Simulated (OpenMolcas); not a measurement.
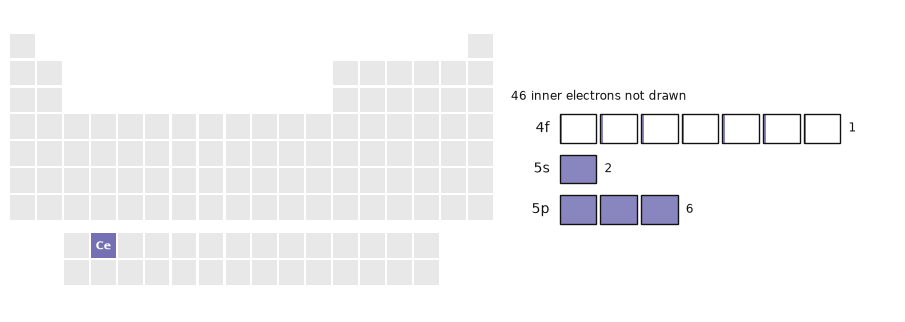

Fig. 1: Left, the place of cerium in the periodic table; right, the outer shells of the leading configuration of the lowest level: a box for each of the 2l + 1 orbitals, shaded by the share of the shell that is filled, with the electron count at the right.

## Run report: Ce³⁺ complex, multiconfigurational calculation

System: Ce³⁺ with 8 ligands (F; cube, 2.527 Å), embedded in SrF2 by model potentials and point charges, whose field is part of the energies.
Method: state-averaged SS-CASPT2, IPEA shift 0.25, imaginary shift 0.1 hartree, closed shells 5s 5p of the metal and the valence shells of the ligands correlated, active space 1 electron in the shell 4f, basis ANO-RCC-VDZP on the metal and ANO-RCC-VDZP on the ligands, DKH2 scalar Hamiltonian, spin-orbit coupling by RASSI with atomic mean-field integrals (OpenMolcas).

Summary:

| quantity | value |
| --- | --- |
| outcome | converged |
| energy of the lowest spin-free term | −9653.77022 hartree |
| energy of the lowest spin-orbit level | −9653.77622 hartree |
| CASPT2 correlation energy | −1.8420 hartree |
| largest spread among components of a term | 54.6 cm⁻¹ |
| lowest reference weight | 0.689 |
| hardware | 1 thread of Arm Neoverse V2, 24 GiB of memory available, shared host |
| wall time | 50 s |
| peak memory | 0.6 GiB |

Remarks:

The components of ²T1, which symmetry makes degenerate, are split by 55 cm⁻¹ in CASPT2. This is an artefact; the levels of such states rest on averages and are uncertain by about as much. Limits: the geometry is set by hand, with no relaxation.

Input file:
```
&GATEWAY
Basis set
Ce.ANO-RCC-VDZP.
Ce1 0.0 0.0 0.0 Angstrom
End of basis
Basis set
F.ANO-RCC-VDZP.
L1 1.458964 1.458964 1.458964 Angstrom
L2 1.458964 1.458964 -1.458964 Angstrom
L3 1.458964 -1.458964 1.458964 Angstrom
L4 1.458964 -1.458964 -1.458964 Angstrom
End of basis
Basis set
Sr.EMB-AIMP.Pascual.0s.0s.ECP.SrF2.
PseudoCharge
* 21 symmetry-unique lattice sites within 7.6 angstrom
End of basis
Basis set
F.EMB-AIMP.Pascual.0s.0s.ECP.SrF2.
PseudoCharge
* 40 symmetry-unique lattice sites within 7.6 angstrom
End of basis
Symmetry
XYZ
AngMom=0.0 0.0 0.0
AMFI
RICD
XField
1348 Angstrom 0
* Evjen-weighted lattice charges
&SEWARD
&RASSCF
FileOrb=start.orb
Symmetry=2
Spin=2
nActEl=1 0 0
Inactive=35 32
Ras2=0 7
CIRoot=7 7 1
SDav=7
CIMx=300
Iter=150 100
PrWF=0.3
OrbListing=Nothing
MaxOrb=0
LevShft=1.0
>>> COPY $Project.JobIph JOB001
&RASSI
NrOfJobIphs=1 7
1 2 3 4 5 6 7
IphNames
JOB001
EJob
SpinOrbit
DIPRint=1.0
SOCoupling=1000.0
Subsets=2
Property=9
'ANGMOM' 1 'ANGMOM' 2 'ANGMOM' 3 'MLTPL  1' 1 'MLTPL  1' 2 'MLTPL  1' 3
'AMFI' 1 'AMFI' 2 'AMFI' 3
SOProperty=3
'ANGMOM' 1 'ANGMOM' 2 'ANGMOM' 3
>>> COPY JOB001 $Project.JobIph
&CASPT2
Multistate=7 1 2 3 4 5 6 7
NoMult
Frozen=18 13
IPEA=0.25
Imaginary=0.1
MaxIter=60
WThr=0.0 0.3 0.05
PrWF=0.5
NoMix
```

The file start.orb holds starting orbitals from an earlier step. A driver script formed the levels outside the program, from RASSI's spin-orbit matrix and the CASPT2 energies (for multi-state variants, the effective Hamiltonian), averaged over the components of each term or state. The log and the time are those of the CASPT2 step.

Run as:
```bash
OMP_NUM_THREADS=1 MOLCAS_MEM=2457 MOLCAS_PROJECT=a pymolcas a.inp > a.log  # once for each step of the input, in one work folder
```

Log (extracts):
```
--- CASPT2 ---
Orbital specifications:
      -----------------------

      Symmetry species                           1   2
                                                ag  au
      Frozen orbitals                           18  13
      Inactive orbitals                         17  19
      Active orbitals                            0   7
      Secondary orbitals                        57  49
      Deleted orbitals                           0   0
      Number of basis functions                 92  88
Type of calculation                        SS-CASPT2
      Fock operator                              state-specific
      IPEA shift                                 0.25
      Real shift                                 0.00
      Imaginary shift                            0.10
      The input orbitals will be transformed to quasi-canonical
Reference energy:       -9651.9281690203
      E2 (Non-variational):      -1.8407644939
      Shift correction:          -0.0012924782
      E2 (Variational):          -1.8420569720
      Total energy:           -9653.7702259924
      Residual norm:              0.0000001692
      Reference weight:           0.68915
      Contributions to the CASPT2 correlation energy
      Active & Virtual Only:          0.0000000004
      One Inactive Excited:          -0.0304177745
      Two Inactive Excited:          -1.8103467197
Reference energy:       -9651.9281690203
      E2 (Non-variational):      -1.8407357836
      Shift correction:          -0.0012923420
      E2 (Variational):          -1.8420281256
      Total energy:           -9653.7701971459
      Residual norm:              0.0000001660
      Reference weight:           0.68916
      Contributions to the CASPT2 correlation energy
      Active & Virtual Only:          0.0000000003
      One Inactive Excited:          -0.0303715025
      Two Inactive Excited:          -1.8103642814
::    CASPT2 Root  1     Total energy:  -9653.77022599
::    CASPT2 Root  2     Total energy:  -9653.77019715
::    CASPT2 Root  3     Total energy:  -9653.77023177
::    CASPT2 Root  4     Total energy:  -9653.76978044
::    CASPT2 Root  5     Total energy:  -9653.77002930
::    CASPT2 Root  6     Total energy:  -9653.76991874
::    CASPT2 Root  7     Total energy:  -9653.76172055
```

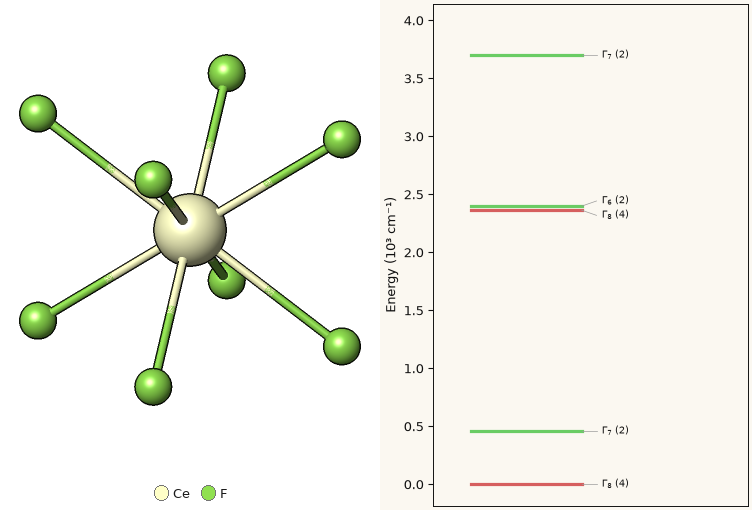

Fig. 2: Ce³⁺ (4f) as a dopant in SrF₂, a cluster with its 8 nearest F⁻ at 2.527 Å (cube) embedded in model potentials and point charges; the geometry was set, not optimised, and its levels. Labels give the representation in O, Td, D4 or D3 as the site allows (double group for half-integer spin) where it could be assigned and, in brackets, the degeneracy; spin-free states, where drawn, share the zero of the spin-orbit levels. The ground level is Γ₈, 4-fold degenerate, 100 % from states of spin multiplicity 2, effective J = 2.50, with |mJ| = 1/2 the largest share (50 %). The next level lies at 458 cm⁻¹ (Γ₇). The lowest J multiplet spreads over 458 cm⁻¹.
